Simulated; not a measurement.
Run report: CH8BNSi, geometry relaxation (part 2 of 2)

Continued. System: CH8BNSi. Method: RKS PBE-D4/def2-SVP. The geometry: force-field start.

Geometry of the input (Å):
```
N  -2.0022  0.5903  0.6224
C  -0.8763  0.4765  -0.2362
B  0.1696  -0.4492  0.4676
Si 1.9562  -0.8430  -0.4063
H  -1.7967  1.2483  1.3975
H  -2.7728  1.1664  0.0554
H  -0.3928  1.4744  -0.4450
H  -1.1268  0.0205  -1.2023
H  -0.0072  -0.8835  1.5956
H  2.9996  -0.3698  0.4484
H  1.9895  -2.3072  -0.5670
H  1.9369  -0.1788  -1.6960
```

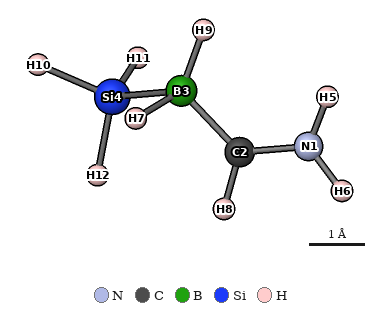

Fig. 1: The geometry at step 21 of the log (ball-and-stick view, seen at a tilt; atoms are numbered from 1 in the order of the input).

Trajectory as extended XYZ, continued:
```
12
Properties=species:S:1:pos:R:3:forces:R:3 step=10 energy=-11196.44921
N    -2.2077    0.6409    0.4450    0.0675   0.0122  -0.0389
C    -0.9165    0.4662   -0.1772   -0.0261  -0.0678  -0.0761
B     0.1853   -0.3806    0.5135   -0.0271   0.0033  -0.0230
Si    1.8945   -0.8769   -0.4460    0.0171   0.0155   0.0122
H    -2.1124    0.7519    1.4606   -0.0267   0.0001   0.0003
H    -2.6987    1.4691    0.0892   -0.0142  -0.0150   0.0075
H    -0.2577    1.4078   -0.2447    0.0208  -0.0478   0.0558
H    -1.0152    0.1999   -1.2582   -0.0257   0.0590   0.0700
H     0.0827   -0.6663    1.6999    0.0181   0.0524  -0.0069
H     3.0835   -0.2795    0.2722    0.0069  -0.0201  -0.0239
H     2.0914   -2.3759   -0.4370   -0.0101   0.0235  -0.0036
H     1.9477   -0.4117   -1.8833   -0.0004  -0.0153   0.0265
12
Properties=species:S:1:pos:R:3:forces:R:3 step=11 energy=-11196.46334
N    -2.2201    0.6274    0.4230    0.0857  -0.0351  -0.1505
C    -0.9241    0.4537   -0.1816   -0.1206  -0.1372  -0.0923
B     0.1822   -0.3832    0.5086    0.0698   0.2528   0.0466
Si    1.8937   -0.8811   -0.4445    0.0177  -0.0399  -0.0412
H    -2.1529    0.6975    1.4410    0.0173  -0.0188   0.1490
H    -2.6992    1.4683    0.0876   -0.0505   0.0482  -0.0512
H    -0.2319    1.3824   -0.1620    0.0621  -0.0874   0.0769
H    -1.0076    0.2684   -1.2794   -0.0084   0.0477   0.0957
H     0.1138   -0.5773    1.7168   -0.0233  -0.0156  -0.0417
H     3.1076   -0.2894    0.2360   -0.0356  -0.0059   0.0093
H     2.0825   -2.3799   -0.4222   -0.0062  -0.0058  -0.0009
H     1.9331   -0.4418   -1.8891   -0.0080  -0.0029   0.0004
12
Properties=species:S:1:pos:R:3:forces:R:3 step=12 energy=-11196.49381
N    -2.2366    0.6034    0.3899    0.2143   0.0193  -0.0947
C    -0.9354    0.4324   -0.1884   -0.1036  -0.0670  -0.2087
B     0.2074   -0.3368    0.5127   -0.1453   0.2169   0.0050
Si    1.8929   -0.8917   -0.4557    0.0057   0.0555   0.0269
H    -2.2064    0.6136    1.4141    0.0147  -0.0566   0.0460
H    -2.7033    1.4607    0.0783   -0.0523   0.0247  -0.0530
H    -0.1869    1.3389   -0.0296    0.0258  -0.2384   0.0319
H    -0.9893    0.3694   -1.3100    0.0651   0.0309   0.4418
H     0.1495   -0.4638    1.7367   -0.0017   0.0355  -0.1730
H     3.1203   -0.2946    0.1970   -0.0125  -0.0298  -0.0450
H     2.0617   -2.3924   -0.3973   -0.0227   0.0097   0.0094
H     1.9033   -0.4940   -1.9135    0.0124  -0.0008   0.0133
12
Properties=species:S:1:pos:R:3:forces:R:3 step=13 energy=-11196.53445
N    -2.2561    0.5872    0.3526    0.4500   0.0806   0.2531
C    -0.9576    0.3952   -0.1943   -0.2297  -0.0879  -0.3573
B     0.2177   -0.2940    0.5179   -0.1253   0.5366  -0.3349
Si    1.8899   -0.8779   -0.4562    0.0195   0.0070  -0.0058
H    -2.2741    0.5168    1.3840    0.0115  -0.0338  -0.3505
H    -2.7052    1.4643    0.0668   -0.0507  -0.0493  -0.0455
H    -0.1147    1.2381    0.1194    0.0278  -0.3013  -0.0689
H    -0.9675    0.4633   -1.3244    0.0756  -0.0336   0.7276
H     0.1820   -0.3203    1.7324   -0.0707  -0.1169   0.1721
H     3.1688   -0.3127    0.1265   -0.0865  -0.0247  -0.0074
H     2.0085   -2.3828   -0.3622   -0.0002   0.0140   0.0015
H     1.8855   -0.5322   -1.9283   -0.0213   0.0094   0.0161
12
Properties=species:S:1:pos:R:3:forces:R:3 step=14 energy=-11196.54470
N    -2.2557    0.5823    0.3242    0.7032  -0.0187   0.2775
C    -0.9769    0.3545   -0.2053   -0.4968  -0.1962  -0.3273
B     0.2371   -0.2317    0.5156   -0.2155   0.2472   0.7874
Si    1.8896   -0.8556   -0.4653    0.0121  -0.0556   0.0538
H    -2.3282    0.4568    1.3448    0.0696  -0.0918  -0.2464
H    -2.7067    1.4549    0.0453   -0.1572   0.0758  -0.1899
H    -0.0262    1.1162    0.2428    0.1460   0.3155  -0.2462
H    -0.9535    0.5319   -1.3221    0.1069  -0.0821   0.7186
H     0.1699   -0.2242    1.7808    0.0002  -0.2420  -0.8169
H     3.2119   -0.3224    0.0591   -0.1791  -0.0213  -0.0123
H     1.9613   -2.3632   -0.3377    0.0320   0.0442  -0.0194
H     1.8543   -0.5544   -1.9479   -0.0213   0.0250   0.0211
12
Properties=species:S:1:pos:R:3:forces:R:3 step=15 energy=-11196.61005
N    -2.2349    0.5964    0.3347    0.2047   0.2071   0.5001
C    -0.9752    0.3579   -0.1964   -0.2359  -0.3836   0.0266
B     0.2300   -0.2274    0.5207   -0.0570   0.0491  -0.0569
Si    1.8766   -0.8554   -0.4606    0.0082  -0.0016   0.0315
H    -2.2934    0.4931    1.3625   -0.0107  -0.0327  -0.4229
H    -2.7104    1.4494    0.0197   -0.0621  -0.1180  -0.0506
H    -0.0077    1.1259    0.2151    0.1892   0.2276  -0.1167
H    -0.9442    0.4959   -1.2922    0.0634   0.1174  -0.0621
H     0.1461   -0.2962    1.7310   -0.0035  -0.0874   0.1820
H     3.1793   -0.2915    0.0777   -0.1277  -0.0415  -0.0445
H     1.9801   -2.3617   -0.3365    0.0175   0.0587  -0.0199
H     1.8306   -0.5415   -1.9416    0.0139   0.0048   0.0332
12
Properties=species:S:1:pos:R:3:forces:R:3 step=16 energy=-11196.64212
N    -2.2165    0.6054    0.3439    0.0270   0.2766   0.1709
C    -0.9771    0.3357   -0.1914   -0.2497   0.0811  -0.2522
B     0.2275   -0.2179    0.5376    0.0871   0.0960  -0.1081
Si    1.8553   -0.8574   -0.4568    0.0752  -0.0117   0.0083
H    -2.2908    0.5006    1.3648   -0.0295  -0.0329  -0.2419
H    -2.7298    1.4223   -0.0137    0.0400  -0.2486   0.0425
H     0.0494    1.1311    0.2047    0.1679  -0.0782   0.0302
H    -0.9280    0.5200   -1.2885   -0.0366  -0.0564   0.1793
H     0.1378   -0.3176    1.7448   -0.0113  -0.0334   0.1785
H     3.1525   -0.2785    0.0669   -0.0519  -0.0277  -0.0119
H     1.9873   -2.3605   -0.3416    0.0012   0.0295  -0.0134
H     1.8094   -0.5385   -1.9366   -0.0195   0.0057   0.0178
12
Properties=species:S:1:pos:R:3:forces:R:3 step=17 energy=-11196.67914
N    -2.1816    0.6316    0.3494   -0.5374   0.6484  -0.5551
C    -0.9856    0.3046   -0.1855   -0.3947   0.3383   0.0227
B     0.2387   -0.1603    0.5656    0.1793  -0.2891   0.1916
Si    1.8218   -0.8543   -0.4514    0.0859  -0.0810  -0.0268
H    -2.3176    0.4963    1.3520   -0.0359  -0.0467   0.0591
H    -2.8002    1.3439   -0.1031    0.5109  -0.7332   0.4098
H     0.2392    1.1069    0.2432    0.2237   0.1884   0.0965
H    -0.9108    0.5532   -1.2588   -0.0725  -0.0813  -0.1506
H     0.1244   -0.3204    1.7763    0.0249   0.0574  -0.0529
H     3.1266   -0.2757    0.0360    0.0470   0.0058   0.0166
H     1.9760   -2.3550   -0.3609   -0.0081  -0.0195  -0.0066
H     1.7462   -0.5258   -1.9287   -0.0230   0.0125  -0.0044
12
Properties=species:S:1:pos:R:3:forces:R:3 step=18 energy=-11196.70707
N    -2.1732    0.6360    0.3501   -1.0542   0.9128  -0.8405
C    -0.9836    0.3271   -0.1772   -0.2669   0.1398  -0.3056
B     0.2538   -0.1148    0.5783    0.0870  -0.1839   0.1633
Si    1.8080   -0.8634   -0.4480    0.0464  -0.0433  -0.0543
H    -2.3408    0.4781    1.3444   -0.0005  -0.0480   0.0984
H    -2.8647    1.2671   -0.1487    0.9119  -0.9352   0.6916
H     0.3669    1.1362    0.2843    0.2604   0.1668   0.1098
H    -0.9130    0.5722   -1.2622   -0.0532  -0.0677   0.1820
H     0.1310   -0.3068    1.7850    0.0215   0.0734  -0.0559
H     3.1219   -0.2995    0.0273    0.0784   0.0054   0.0139
H     1.9559   -2.3658   -0.3771   -0.0302  -0.0243   0.0071
H     1.7147   -0.5214   -1.9222   -0.0007   0.0043  -0.0100
12
Properties=species:S:1:pos:R:3:forces:R:3 step=19 energy=-11196.74728
N    -2.1824    0.6139    0.3368   -1.4995   0.9830  -0.9463
C    -0.9834    0.3588   -0.1775   -0.1415  -0.0298   0.1673
B     0.2777   -0.0454    0.5878   -0.0295   0.2484   0.1985
Si    1.7957   -0.8752   -0.4486   -0.0032   0.0212  -0.0426
H    -2.3796    0.4342    1.3252    0.1189  -0.0508   0.0276
H    -2.9425    1.1625   -0.1910    1.3387  -1.0338   0.8714
H     0.5375    1.1981    0.3537    0.1739  -0.1961   0.0800
H    -0.9195    0.6116   -1.2491    0.0054   0.0575  -0.1825
H     0.1459   -0.2557    1.7986    0.0145   0.0254  -0.1888
H     3.1332   -0.3517    0.0111    0.0535  -0.0103   0.0049
H     1.9039   -2.3829   -0.3920   -0.0508  -0.0084   0.0189
H     1.6905   -0.5234   -1.9208    0.0194  -0.0062  -0.0083
12
Properties=species:S:1:pos:R:3:forces:R:3 step=20 energy=-11196.85464
N    -2.2105    0.5261    0.3077   -0.7818   0.6132  -0.3503
C    -0.9833    0.4063   -0.1811    0.1380  -0.0168   0.0728
B     0.3088    0.0785    0.5965   -0.1757   0.2732   0.0282
Si    1.7707   -0.8711   -0.4505    0.0032   0.0603   0.0300
H    -2.3804    0.3701    1.3075    0.0871  -0.1142  -0.0394
H    -2.9881    1.0055   -0.2096    0.7376  -0.5897   0.4058
H     0.7077    1.2763    0.4221    0.1078  -0.2438  -0.0143
H    -0.9252    0.6921   -1.2509   -0.0135   0.0101  -0.0156
H     0.1722   -0.1866    1.7938   -0.0208   0.0014  -0.1133
H     3.1484   -0.4419    0.0076   -0.0511  -0.0408  -0.0171
H     1.7639   -2.3865   -0.3832   -0.0464   0.0559   0.0127
H     1.6928   -0.5240   -1.9258    0.0155  -0.0087   0.0005
12
Properties=species:S:1:pos:R:3:forces:R:3 step=21 energy=-11196.93190
N    -2.2148    0.4748    0.2961   -0.2076   0.1506  -0.0510
C    -0.9765    0.4639   -0.1806    0.3333   0.1520   0.2504
B     0.3268    0.1925    0.6109   -0.2590   0.1415  -0.2669
Si    1.7304   -0.8538   -0.4479    0.0368  -0.1103   0.0632
H    -2.3692    0.2779    1.2921    0.0297  -0.0705  -0.0836
H    -3.0248    0.8377   -0.2317    0.3004  -0.2576   0.1301
H     0.9000    1.2968    0.4276   -0.0379  -0.1426   0.0053
H    -0.9230    0.7828   -1.2376   -0.0457   0.0230  -0.1272
H     0.1715   -0.1254    1.7847    0.0376   0.0149   0.0667
H     3.1358   -0.5107    0.0122   -0.1369  -0.0338  -0.0080
H     1.6255   -2.3698   -0.3631   -0.0229   0.1182  -0.0121
H     1.6952   -0.5216   -1.9287   -0.0279   0.0147   0.0331
12
Properties=species:S:1:pos:R:3:forces:R:3 step=22 energy=-11196.97173
N    -2.1891    0.4250    0.2819    0.5758   0.0657   0.1594
C    -0.9415    0.5760   -0.1773   -0.2854  -0.4900   0.1009
B     0.3559    0.3043    0.6123   -0.4628  -0.2348   0.2792
Si    1.6761   -0.8698   -0.4407   -0.0099   0.0735   0.0588
H    -2.3268    0.1479    1.2641    0.0662   0.0181  -0.2115
H    -3.0295    0.6454   -0.2534   -0.0435  -0.0076  -0.1350
H     1.0033    1.3249    0.4116    0.3221   0.2671  -0.0284
H    -0.9105    0.8931   -1.2446   -0.0337   0.0997   0.2040
H     0.2095   -0.0334    1.8084    0.0405   0.1450  -0.4019
H     3.0855   -0.5829    0.0498   -0.1531  -0.0873  -0.0509
H     1.4876   -2.3818   -0.3641   -0.0369   0.2040  -0.0048
H     1.6565   -0.5039   -1.9139    0.0208  -0.0533   0.0302
12
Properties=species:S:1:pos:R:3:forces:R:3 step=23 energy=-11197.02223
N    -2.1362    0.3465    0.2583   -1.1002  -0.2651   0.3546
C    -0.9224    0.6183   -0.1702    0.7588   0.2428  -0.3255
B     0.3742    0.4224    0.6337    0.2258   0.2115  -0.3405
Si    1.6036   -0.8549   -0.4334   -0.0019  -0.0376   0.1426
H    -2.2628   -0.0067    1.2200    0.0845   0.0860  -0.2679
H    -3.0034    0.4624   -0.2935    0.4652  -0.0409   0.1318
H     1.1430    1.3895    0.4083   -0.2429  -0.2195   0.0482
H    -0.9073    1.0242   -1.2102    0.0062  -0.1060   0.2313
H     0.2436    0.0815    1.8032   -0.0110  -0.0323   0.0717
H     3.0251   -0.6807    0.0818   -0.1911  -0.0617  -0.0907
H     1.2988   -2.3515   -0.3537   -0.0156   0.2442  -0.0106
H     1.6207   -0.5062   -1.9102    0.0222  -0.0213   0.0549
12
Properties=species:S:1:pos:R:3:forces:R:3 step=24 energy=-11197.02376
N    -2.1181    0.2821    0.2447    0.7904   0.0942  -0.0572
C    -0.8861    0.6531   -0.1711   -0.8465  -0.6836   1.4917
B     0.4064    0.5126    0.6398    0.0357   0.0683  -0.1875
Si    1.5651   -0.8287   -0.4321    0.0256  -0.2648   0.1268
H    -2.2277   -0.1028    1.1934    0.1020   0.0800  -0.2080
H    -2.9734    0.3251   -0.3198    0.2305   0.0561  -0.0737
H     1.1654    1.4668    0.4070   -0.0715  -0.0673   0.0000
H    -0.8827    1.0725   -1.1601   -0.0659   0.4143  -1.1245
H     0.2788    0.1576    1.8062    0.0383  -0.0577   0.0471
H     3.0018   -0.7901    0.0836   -0.2880   0.0083  -0.0664
H     1.1132   -2.2946   -0.3437    0.0698   0.3358  -0.0198
H     1.6345   -0.5087   -1.9137   -0.0204   0.0164   0.0716
12
Properties=species:S:1:pos:R:3:forces:R:3 step=25 energy=-11197.05141
N    -2.0860    0.2188    0.2527   -0.2803  -0.0201  -0.2484
C    -0.8839    0.6454   -0.1124    0.1057   0.3718  -0.5258
B     0.4343    0.5767    0.6376    0.3002  -0.0468   0.0846
Si    1.5125   -0.8119   -0.4202   -0.0799   0.0738  -0.0424
H    -2.2725   -0.1775    1.1746    0.1084  -0.0710   0.1169
H    -2.8651    0.2707   -0.4065   -0.1345  -0.1067   0.1653
H     1.1802    1.5131    0.3424   -0.0161   0.0148  -0.0145
H    -0.9309    1.0898   -1.1453    0.1881  -0.1878   0.4491
H     0.4778    0.1635    1.7918   -0.1970   0.0558   0.0729
H     2.9035   -0.8509    0.1592    0.0154  -0.0056  -0.0015
H     0.9653   -2.2176   -0.3530   -0.0334  -0.0616  -0.0020
H     1.6418   -0.4751   -1.8867    0.0234  -0.0166  -0.0543
12
Properties=species:S:1:pos:R:3:forces:R:3 step=26 energy=-11197.09129
N    -2.0395    0.1922    0.2353   -0.1657   0.0201  -0.1349
C    -0.8528    0.6827   -0.1249   -0.0752  -0.1623  -0.1560
B     0.4503    0.6135    0.6623    0.0602   0.1318   0.0779
Si    1.4660   -0.8074   -0.4315    0.0573  -0.0658   0.1077
H    -2.1713   -0.2400    1.1565    0.1018   0.0861  -0.0527
H    -2.8517    0.1896   -0.3931    0.1679  -0.0407   0.1277
H     1.2148    1.5456    0.3815   -0.0632  -0.0813   0.0417
H    -0.8692    1.0965   -1.1565   -0.0271   0.0506   0.1182
H     0.3759    0.2418    1.8359    0.0344  -0.0050  -0.0983
H     2.8693   -0.8784    0.1304   -0.0598  -0.0348  -0.0389
H     0.8822   -2.2079   -0.3583    0.0090   0.0826  -0.0124
H     1.6029   -0.4832   -1.9034   -0.0394   0.0187   0.0197
12
Properties=species:S:1:pos:R:3:forces:R:3 step=27 energy=-11197.09646
N    -2.0033    0.1558    0.2131   -0.0002   0.0158  -0.0932
C    -0.8305    0.6875   -0.1491   -0.2177  -0.0931   0.2586
B     0.4625    0.6589    0.6648   -0.0090  -0.0448   0.0705
Si    1.4502   -0.8078   -0.3997   -0.0625  -0.0108  -0.0871
H    -2.1051   -0.2725    1.1415    0.0873   0.0712  -0.1254
H    -2.8228    0.1034   -0.4043    0.2236   0.0267   0.0830
H     1.2218    1.5912    0.3938   -0.0090  -0.0460   0.0243
H    -0.8595    1.1413   -1.1574   -0.0276  -0.0264  -0.0825
H     0.3683    0.2756    1.8335    0.0139   0.0262  -0.0702
H     2.8659   -0.9597    0.1203   -0.1212   0.0223  -0.0327
H     0.7954   -2.1808   -0.3533    0.0494   0.1170   0.0359
H     1.5341   -0.4480   -1.8691    0.0730  -0.0581   0.0187
12
Properties=species:S:1:pos:R:3:forces:R:3 step=28 energy=-11197.10667
N    -1.9861    0.1382    0.2115   -0.0773  -0.0109  -0.0777
C    -0.8247    0.6956   -0.1371   -0.0573  -0.0043   0.0869
B     0.4678    0.6816    0.6760   -0.0320   0.0262  -0.0145
Si    1.4196   -0.7872   -0.4155    0.0234  -0.1096  -0.0108
H    -2.0874   -0.2920    1.1364    0.0545   0.0186  -0.0462
H    -2.7867    0.0559   -0.4237    0.1318   0.0237   0.0736
H     1.2312    1.6069    0.4054    0.0008   0.0044   0.0136
H    -0.8580    1.1459   -1.1493   -0.0014  -0.0289  -0.0126
H     0.3902    0.2835    1.8380    0.0125  -0.0107  -0.0388
H     2.8206   -0.9748    0.1241   -0.0616   0.0288  -0.0103
H     0.7339   -2.1403   -0.3410    0.0198   0.0657  -0.0115
H     1.5566   -0.4684   -1.8906   -0.0133  -0.0029   0.0482
12
Properties=species:S:1:pos:R:3:forces:R:3 step=29 energy=-11197.10774
N    -1.9741    0.1291    0.2078   -0.0361  -0.0162  -0.0623
C    -0.8200    0.7044   -0.1349   -0.0306   0.0221   0.0284
B     0.4661    0.7060    0.6850    0.0735  -0.1076  -0.1179
Si    1.4038   -0.7884   -0.4171   -0.0525   0.0341   0.0668
H    -2.0589   -0.3139    1.1274   -0.0083   0.0097  -0.0204
H    -2.7660    0.0292   -0.4337    0.0836   0.0044   0.0642
H     1.2397    1.6194    0.4107    0.0043   0.0255   0.0165
H    -0.8541    1.1543   -1.1479   -0.0013  -0.0196   0.0112
H     0.3958    0.2931    1.8402   -0.0014  -0.0055   0.0015
H     2.7990   -0.9856    0.1270   -0.0247   0.0180  -0.0002
H     0.7014   -2.1294   -0.3402    0.0004   0.0312  -0.0018
H     1.5444   -0.4733   -1.8902   -0.0071   0.0039   0.0140
12
Properties=species:S:1:pos:R:3:forces:R:3 step=30 energy=-11197.10960
N    -1.9600    0.1131    0.1981    0.0201   0.0451   0.0162
C    -0.8154    0.7145   -0.1309   -0.0301  -0.0554  -0.0189
B     0.4765    0.7106    0.6794    0.0101   0.0254  -0.0050
Si    1.3913   -0.7868   -0.4133   -0.0062   0.0244   0.0036
H    -2.0472   -0.3342    1.1145    0.0050  -0.0228  -0.0002
H    -2.7473    0.0147   -0.4450   -0.0057   0.0016  -0.0026
H     1.2400    1.6370    0.4184    0.0079  -0.0095   0.0084
H    -0.8573    1.1758   -1.1378    0.0085  -0.0002  -0.0052
H     0.4109    0.2879    1.8323   -0.0036  -0.0081  -0.0046
H     2.7862   -0.9848    0.1277   -0.0043  -0.0045  -0.0021
H     0.6723   -2.1163   -0.3193    0.0009   0.0085   0.0008
H     1.5270   -0.4866   -1.8900   -0.0025  -0.0045   0.0096
12
Properties=species:S:1:pos:R:3:forces:R:3 step=31 energy=-11197.10944 accepted=F
N    -1.9560    0.1112    0.2008   -0.0106   0.0004  -0.0434
C    -0.8138    0.7124   -0.1363    0.0131   0.0270   0.0479
B     0.4766    0.7200    0.6769    0.0016  -0.0402  -0.0094
Si    1.3867   -0.7809   -0.4124    0.0102  -0.0044   0.0016
H    -2.0311   -0.3554    1.1088    0.0005   0.0238   0.0134
H    -2.7494    0.0188   -0.4364    0.0182  -0.0253  -0.0010
H     1.2454    1.6427    0.4217   -0.0075   0.0030  -0.0088
H    -0.8569    1.1715   -1.1443   -0.0174   0.0095   0.0098
H     0.4108    0.2869    1.8266   -0.0073   0.0093  -0.0092
H     2.7768   -0.9911    0.1355    0.0025  -0.0015  -0.0020
H     0.6566   -2.1038   -0.3178   -0.0018  -0.0031  -0.0009
H     1.5312   -0.4876   -1.8891   -0.0016   0.0015   0.0019
12
Properties=species:S:1:pos:R:3:forces:R:3 step=32 energy=-11197.11002
N    -1.9577    0.1128    0.1994    0.0085   0.0143  -0.0015
C    -0.8143    0.7141   -0.1333   -0.0056  -0.0087   0.0044
B     0.4768    0.7158    0.6784    0.0030  -0.0021  -0.0041
Si    1.3889   -0.7828   -0.4124   -0.0048   0.0000   0.0010
H    -2.0386   -0.3433    1.1123    0.0024  -0.0026   0.0013
H    -2.7454    0.0112   -0.4429    0.0006  -0.0044  -0.0020
H     1.2438    1.6396    0.4207   -0.0005   0.0012   0.0017
H    -0.8571    1.1749   -1.1405   -0.0014   0.0009  -0.0014
H     0.4094    0.2872    1.8292   -0.0014  -0.0003  -0.0015
H     2.7818   -0.9900    0.1299   -0.0010   0.0009  -0.0001
H     0.6624   -2.1078   -0.3175    0.0002  -0.0003  -0.0001
H     1.5270   -0.4869   -1.8892    0.0001   0.0010   0.0021
```

Summary:

| quantity | value |
| --- | --- |
| outcome | converged |
| total energy | −11197.1101 eV |
| mean-field energy | −11196.8847 eV |
| dispersion energy | −0.2254 eV |
| SCF solution under orbital rotations | stable |
| largest force (length of the vector) at the end | 0.017 eV/Å |
| dipole moment | 4.98 D |
| hardware | 2 threads of Arm Neoverse V1, 23 GiB of memory available, shared host |
| wall time | 85 s (CPU time 2.3 min) |
| peak memory | 0.15 GiB |
